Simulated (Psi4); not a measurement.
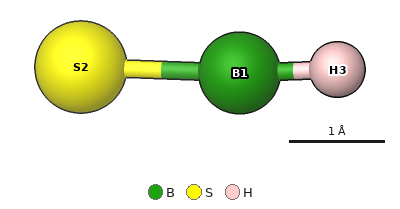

Figure 1. The starting structure (ball-and-stick view, seen at a tilt; atoms are numbered from 1 in the order of the input). Bond lengths as drawn: B–H 1.05 Å and B–S 1.70 Å.

# Geometry relaxation of BHS

System: BHS (hydrogen boron sulfide), SMILES B=S.
Method: PBE/6-31G**, RKS, dispersion D4 (Psi4 1.11).

The atoms were displaced at random from an optimised geometry.

## The program's output
```
gradient() will perform analytic gradient computation.

   => Loading Basis Set <=

    Name: 6-31G**
    Role: ORBITAL
    Keyword: BASIS

   => PBE-D4(BJ,EEQ)ATM: Empirical Dispersion <=

        a1 =       0.385750
        a2 =       4.806885
       alp =      16.000000
        s6 =       1.000000
        s8 =       0.959481
        s9 =       1.000000
        ga =       3.000000
        gc =       2.000000
        wf =       6.000000

         ---------------------------------------------------------
                                   SCF
                              RKS Reference
                        1 Threads,   1525 MiB Core
         ---------------------------------------------------------

  ==> Geometry <==

    Molecular point group: c1
    Full point group: C1

    Geometry (in Angstrom), charge = 0, multiplicity = 1:

       Center              X                  Y                   Z               Mass
    ------------   -----------------  -----------------  -----------------  -----------------
         B           -0.331899789541    -0.131401250343     1.092113778204    11.009305360000
         S            0.135510771000     0.053628229408    -0.445978421946    31.972071174400
         H           -0.673305248078    -0.265888491864     2.218083204033     1.007825032230

  Running in c1 symmetry.

  Rotational constants: A = 15360386.31449  B =      0.62301  C =      0.62301 [cm^-1]
  Rotational constants: A = 460492796904.90710  B =  18677.26552  C =  18677.26476 [MHz]
  Nuclear repulsion =   31.417447211287673

  Charge       = 0
  Multiplicity = 1
  Electrons    = 22
  Nalpha       = 11
  Nbeta        = 11

  ==> Algorithm <==

  SCF Algorithm Type is DF.
  DIIS enabled.
  MOM disabled.
  Fractional occupation disabled.
  Guess Type is SAD.
  Energy threshold   = 1.00e-08
  Density threshold  = 1.00e-08
  Integral threshold = 1.00e-12

  ==> Primary Basis <==

  Basis Set: 6-31G**
    Blend: 6-31G**
    Number of shells: 17
    Number of basis functions: 39
    Number of Cartesian functions: 39
    Spherical Harmonics?: false
    Max angular momentum: 2

  ==> DFT Potential <==

   => LibXC <=

    Version 7.1.2

   => Composite Functional: PBE-D4BJEEQATM <=

    PBE GGA Exchange-Correlation Functional

    Deriv               =              1
    GGA                 =           TRUE
    Meta                =          FALSE

    Exchange Hybrid     =          FALSE
    MP2 Hybrid          =          FALSE

   => Exchange Functionals <=

    1.0000     XC_GGA_X_PBE

   => Correlation Functionals <=

    1.0000     XC_GGA_C_PBE

   => LibXC Density Thresholds  <==

    XC_GGA_C_PBE:  1.00E-12
    XC_GGA_X_PBE:  1.00E-15

   => Molecular Quadrature <=

    Radial Scheme          =       TREUTLER
    Pruning Scheme         =           NONE
    Nuclear Scheme         =       TREUTLER

    Blocking Scheme        =         OCTREE
    BS radius alpha        =              1
    Pruning alpha          =              1
    Radial Points          =             75
    Spherical Points       =            302
    Total Points           =          63605
    Total Blocks           =            532
    Max Points             =            256
    Max Functions          =             39
    Weights Tolerance      =       1.00E-15

   => Loading Basis Set <=

    Name: (6-31G** AUX)
    Role: JKFIT
    Keyword: DF_BASIS_SCF

  ==> Integral Setup <==

  DFHelper Memory: AOs need 0.003 GiB; user supplied 1.053 GiB.
  SCF_SUBTYPE=INCORE selected. In-core MEM_DF algorithm will be used.
  Using in-core AOs.

  ==> MemDFJK: Density-Fitted J/K Matrices <==

    J tasked:                   Yes
    K tasked:                    No
    wK tasked:                   No
    Memory [MiB]:              1077
    Algorithm:                 Core
    Schwarz Cutoff:           1E-12
    Mask sparsity (%):       0.2630
    Fitting Condition:        1E-10

   => Auxiliary Basis Set <=

  Basis Set: (6-31G** AUX)
    Blend: CC-PVDZ-JKFIT
    Number of shells: 69
    Number of basis functions: 236
    Number of Cartesian functions: 236
    Spherical Harmonics?: false
    Max angular momentum: 3

  Cached 100.0% of DFT collocation blocks in 0.065 [GiB].

  Minimum eigenvalue in the overlap matrix is 5.2246827607E-03.
  Reciprocal condition number of the overlap matrix is 9.8156672493E-04.
    Using symmetric orthogonalization.

  ==> Pre-Iterations <==

  SCF Guess: Superposition of Atomic Densities via on-the-fly atomic UHF (no occupation information).

   -------------------------
    Irrep   Nso     Nmo
   -------------------------
     A         39      39
   -------------------------
    Total      39      39
   -------------------------

  ==> Iterations <==

                           Total Energy        Delta E     RMS |[F,P]|

   @DF-RKS iter SAD:  -423.10596483432909   -4.23106e+02   0.00000e+00
   @DF-RKS iter   1:  -423.34233576935668   -2.36371e-01   8.42127e-03 DIIS/ADIIS
   @DF-RKS iter   2:  -423.34133149137807    1.00428e-03   8.46059e-03 DIIS/ADIIS
   @DF-RKS iter   3:  -423.40000842494419   -5.86769e-02   4.14494e-03 DIIS/ADIIS
   @DF-RKS iter   4:  -423.41788036536263   -1.78719e-02   6.60199e-04 DIIS/ADIIS
   @DF-RKS iter   5:  -423.41834845463251   -4.68089e-04   1.15173e-04 DIIS/ADIIS
   @DF-RKS iter   6:  -423.41836447106328   -1.60164e-05   1.11370e-05 DIIS
   @DF-RKS iter   7:  -423.41836463228543   -1.61222e-07   8.10775e-07 DIIS
   @DF-RKS iter   8:  -423.41836463304770   -7.62270e-10   1.28737e-07 DIIS
   @DF-RKS iter   9:  -423.41836463306333   -1.56319e-11   8.01895e-09 DIIS
  Energy and wave function converged.

  ==> Post-Iterations <==

   Electrons on quadrature grid:
      Ntotal   =   21.9999993747 ; deviation = -6.253e-07

    Orbital Energies [Eh]
    ---------------------

    Doubly Occupied:

       1A    -88.068889     2A     -7.681447     3A     -6.576034
       4A     -5.700676     5A     -5.699503     6A     -5.699503
       7A     -0.662194     8A     -0.431503     9A     -0.338447
      10A     -0.266761    11A     -0.266761

    Virtual:

      12A     -0.071709    13A     -0.071709    14A      0.055953
      15A      0.145668    16A      0.276835    17A      0.329051
      18A      0.329051    19A      0.346566    20A      0.421177
      21A      0.421177    22A      0.511458    23A      0.669614
      24A      0.669614    25A      0.706328    26A      0.706330
      27A      0.720018    28A      0.826894    29A      1.163495
      30A      1.211464    31A      1.211465    32A      1.339962
      33A      1.339964    34A      2.056104    35A      2.264515
      36A      2.264516    37A      3.048828    38A      3.581462
      39A      3.986375

    Final Occupation by Irrep:
              A
    DOCC [    11 ]
    NA   [    11 ]
    NB   [    11 ]

  @DF-RKS Final Energy:  -423.41836463306333

   => Energetics <=

    Nuclear Repulsion Energy =             31.4174472112876728
    One-Electron Energy =                -645.7325832289847085
    Two-Electron Energy =                 220.7284204440655628
    DFT Exchange-Correlation Energy =     -29.8302814659204394
    Empirical Dispersion Energy =          -0.0013675935114926
    VV10 Nonlocal Energy =                  0.0000000000000000
    Total Energy =                       -423.4183646330633337

Computation Completed

Properties will be evaluated at   0.000000,   0.000000,   0.000000 [a0]

Properties computed using the SCF density matrix

 Multipole Moments:

 ------------------------------------------------------------------------------------
     Multipole            Electronic (a.u.)      Nuclear  (a.u.)        Total (a.u.)
 ------------------------------------------------------------------------------------

 L = 1.  Multiply by 2.5417464519 to convert [e a0] to [Debye]
 Dipole X            :          0.1478858           -0.3111091           -0.1632234
 Dipole Y            :          0.0579174           -0.1225356           -0.0646183
 Dipole Z            :         -0.4890199            1.0261163            0.5370963
 Magnitude           :                                                    0.5650574

 ------------------------------------------------------------------------------------

	total time  =          2 seconds =       0.03 minutes

         ------------------------------------------------------------
                                   SCF GRAD
         ------------------------------------------------------------

  ==> Geometry <==

    Molecular point group: c1
    Full point group: C1

    Geometry (in Angstrom), charge = 0, multiplicity = 1:

       Center              X                  Y                   Z               Mass
    ------------   -----------------  -----------------  -----------------  -----------------
         B           -0.331899789541    -0.131401250343     1.092113778204    11.009305360000
         S            0.135510771000     0.053628229408    -0.445978421946    31.972071174400
         H           -0.673305248078    -0.265888491864     2.218083204033     1.007825032230

  Nuclear repulsion =   31.417447211287673

  ==> Basis Set <==

  Basis Set: 6-31G**
    Blend: 6-31G**
    Number of shells: 17
    Number of basis functions: 39
    Number of Cartesian functions: 39
    Spherical Harmonics?: false
    Max angular momentum: 2

  ==> DFJKGrad: Density-Fitted SCF Gradients <==

    Gradient:                    1
    J tasked:                  Yes
    K tasked:                   No
    wK tasked:                  No
    Integrals threads:           1
    Memory [MiB]:             1144
    Schwarz Cutoff:          1E-12
    Fitting Condition:       1E-10

   => Auxiliary Basis Set <=

  Basis Set: (6-31G** AUX)
    Blend: CC-PVDZ-JKFIT
    Number of shells: 69
    Number of basis functions: 236
    Number of Cartesian functions: 236
    Spherical Harmonics?: false
    Max angular momentum: 3

  ==> DFT Potential <==

   => LibXC <=

    Version 7.1.2

   => Composite Functional: PBE-D4BJEEQATM <=

    PBE GGA Exchange-Correlation Functional

    Deriv               =              1
    GGA                 =           TRUE
    Meta                =          FALSE

    Exchange Hybrid     =          FALSE
    MP2 Hybrid          =          FALSE

   => Exchange Functionals <=

    1.0000     XC_GGA_X_PBE

   => Correlation Functionals <=

    1.0000     XC_GGA_C_PBE

   => LibXC Density Thresholds  <==

    XC_GGA_C_PBE:  1.00E-12
    XC_GGA_X_PBE:  1.00E-15

   => Molecular Quadrature <=

    Radial Scheme          =       TREUTLER
    Pruning Scheme         =           NONE
    Nuclear Scheme         =       TREUTLER

    Blocking Scheme        =         OCTREE
    BS radius alpha        =              1
    Pruning alpha          =              1
    Radial Points          =             75
    Spherical Points       =            302
    Total Points           =          63605
    Total Blocks           =            532
    Max Points             =            256
    Max Functions          =             39
    Weights Tolerance      =       1.00E-15

  -Total Gradient:
     Atom            X                  Y                   Z
    ------   -----------------  -----------------  -----------------
       1        0.000072742048    -0.000001451477    -0.000354457366
       2        0.000000072276     0.000012720595     0.000048053783
       3       -0.000071164120    -0.000010627340     0.000300929669

	total time  =          0 seconds =       0.00 minutes
```

## Trajectory as extended XYZ (Å, eV, eV/Å), 7 frames, from step=0 to step=6
```
3
Properties=species:S:1:pos:R:3:forces:R:3 step=0 energy=-11521.36135
B    -0.0907   -0.0465    0.1554    2.3511   0.9593  -7.6280
S     0.4252    0.1822   -1.4497   -0.9705  -0.4702   2.8665
H    -0.3667   -0.1293    1.1642   -1.3805  -0.4890   4.7614
3
Properties=species:S:1:pos:R:3:forces:R:3 step=1 energy=-11520.29809
B    -0.0286   -0.0198   -0.0414   -4.9775  -2.0124  16.2197
S     0.4048    0.1733   -1.3854    4.1879   1.8162 -13.1784
H    -0.3974   -0.1386    1.2756    0.7885   0.1955  -3.0387
3
Properties=species:S:1:pos:R:3:forces:R:3 step=2 energy=-11521.78625
B    -0.0686   -0.0370    0.0854    0.0394   0.1009   0.1953
S     0.4180    0.1790   -1.4268    0.1639   0.0298  -0.6729
H    -0.3776   -0.1326    1.2038   -0.2033  -0.1307   0.4779
3
Properties=species:S:1:pos:R:3:forces:R:3 step=3 energy=-11521.72896
B    -0.0732   -0.0297    0.1353    0.4118   0.2304  -1.0983
S     0.4206    0.1771   -1.4471   -0.6179  -0.2771   1.9095
H    -0.4120   -0.1505    1.3006    0.2062   0.0467  -0.8115
3
Properties=species:S:1:pos:R:3:forces:R:3 step=4 energy=-11521.79708
B    -0.0699   -0.0350    0.0991    0.1654   0.1533  -0.2099
S     0.4187    0.1785   -1.4324   -0.0829  -0.0718   0.1245
H    -0.3871   -0.1375    1.2305   -0.0825  -0.0815   0.0857
3
Properties=species:S:1:pos:R:3:forces:R:3 step=5 energy=-11521.80030
B    -0.0591   -0.0206    0.1022    0.0401   0.0460  -0.0174
S     0.4152    0.1737   -1.4335   -0.0231  -0.0219   0.0274
H    -0.3929   -0.1447    1.2311   -0.0171  -0.0241  -0.0097
3
Properties=species:S:1:pos:R:3:forces:R:3 step=6 energy=-11521.80066
B    -0.0539   -0.0136    0.1040   -0.0037   0.0001   0.0182
S     0.4135    0.1714   -1.4341    0.0000  -0.0006  -0.0025
H    -0.3953   -0.1481    1.2300    0.0037   0.0006  -0.0155
```

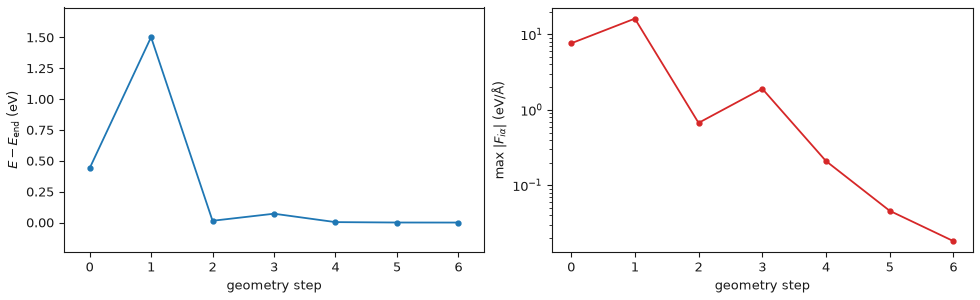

Figure 2. Progress of the relaxation, step by step (steps are counted from 0).

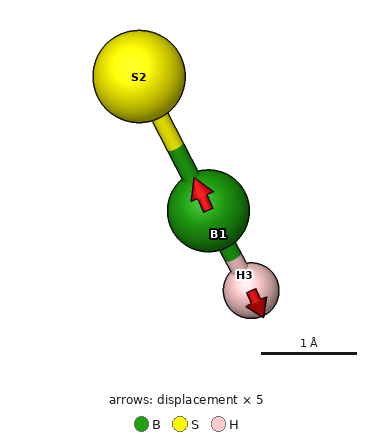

Figure 3. The starting structure with the displacements as red arrows, magnified 5 times (ball-and-stick view, seen at an oblique angle). The two geometries are laid on each other by the best rigid fit. The energy falls by 0.439 eV in 6 geometry steps. The largest force component goes from 7.6 to 0.018 eV/Å. The largest move after the best rigid fit is that of B1, 0.079 Å. Largest moves by element: B 0.079 Å, H 0.066 Å, S 0.016 Å. Among the contacts that change: B1–H3 1.049 → 1.184 Å, B1–S2 1.701 → 1.618 Å. Among the angles that change: S2–B1–H3 175.9° → 179.9°. (Atoms are counted from 1 in the order of the input.)

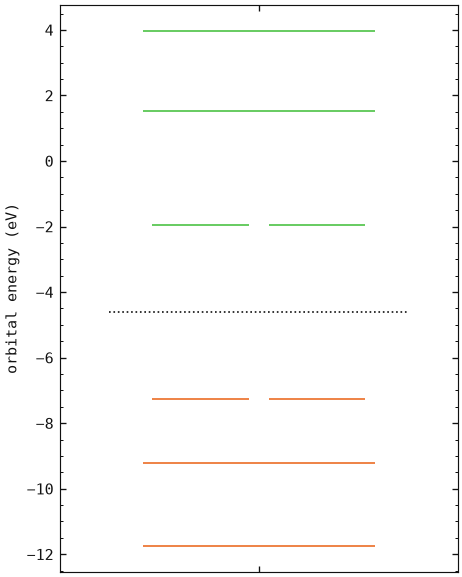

Figure 4. Orbital energies near the frontier; the dotted line parts filled from empty levels, and levels within 0.02 eV of each other stand side by side. Highest filled −7.26 eV, lowest empty −1.95 eV, 5.31 eV apart.

The run was set up as follows.

## Input (bhs_ase.py)
```python
import numpy as np
from ase.calculators.psi4 import Psi4
from ase import Atoms
from ase.optimize import BFGSLineSearch

a = Atoms(['B', 'S', 'H'], positions=[
    [-0.090749, -0.046507, 0.155370],
    [0.425241, 0.182165, -1.449697],
    [-0.366716, -0.129285, 1.164187],
])
calc = Psi4(atoms=a, method='pbe-d4', basis='6-31G**', memory='1600MB', num_threads=1, charge=0, multiplicity=1, label='bhs')
a.calc = calc

opt = BFGSLineSearch(a)
done = opt.run(fmax=0.05, steps=40)
print('converged:', done)
for s, p in zip(a.symbols, a.positions):
    print(f'{s:2s} {p[0]:12.6f} {p[1]:12.6f} {p[2]:12.6f}')
```

Command:
```bash
python bhs_ase.py
```

## Key numbers

- outcome: converged
- total energy: −423.418365 hartree
- dispersion energy: −0.001368 hartree
- basis functions: 39
- HOMO: −7.26 eV
- LUMO: −1.95 eV
- dipole moment: 1.44 D
- hardware: 1 thread of Intel Xeon @ 2.60GHz (Ice Lake), 24 GiB of memory available, shared host
- wall time: 22 s
- peak memory: 0.39 GiB
